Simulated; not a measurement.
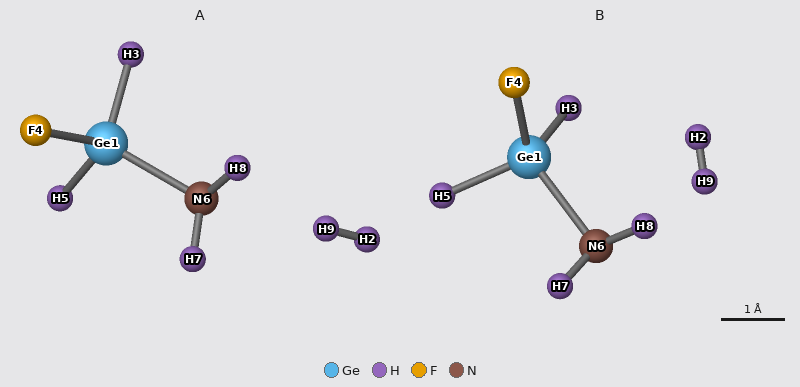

Two geometries of GeNH6F, drawn at one scale. One is the start of a relaxation, the other its converged end. The picture is a ball-and-stick view, seen at a tilt.

Computed with RKS PBE-D4/def2-SVP. Settings: no spin polarisation; force threshold 0.03 eV/Å; at most 50 steps.

> Which one is relaxed?

Structure A is the relaxed one. The run was meant to prepare an end point of a later path (reaction) calculation, from a guessed geometry; whether the relaxed structure still is that end point isn't judged here. The largest move after the best rigid fit is that of H2, 2.08 Å. Largest moves by element: H 2.08 Å, F 1.49 Å, N 0.77 Å, Ge 0.47 Å. Some distances before and after: H2–H9 0.720 → 0.772 Å, Ge1–N6 1.883 → 1.834 Å, Ge1–H5 1.552 → 1.545 Å, N6–H7 1.031 → 1.026 Å. Bond angles that change, for instance: Ge1–N6–H7 109.4° → 115.2°, H3–Ge1–N6 113.6° → 108.3°, Ge1–N6–H8 112.6° → 115.2°. After 24 accepted moves (26 points after the start) the energy has fallen by 6.73 kcal/mol. Largest force component: 1.6 eV/Å at the start, 0.0037 eV/Å at the end. The line search rejected the trial steps at points 7, 14 of the run, counted from 0. The forces were under the threshold at step 9 (counted from 0), but the run went on from there. The run took 37 s on 2 threads of Arm Neoverse V1, on a shared host, peak memory 0.12 GiB.
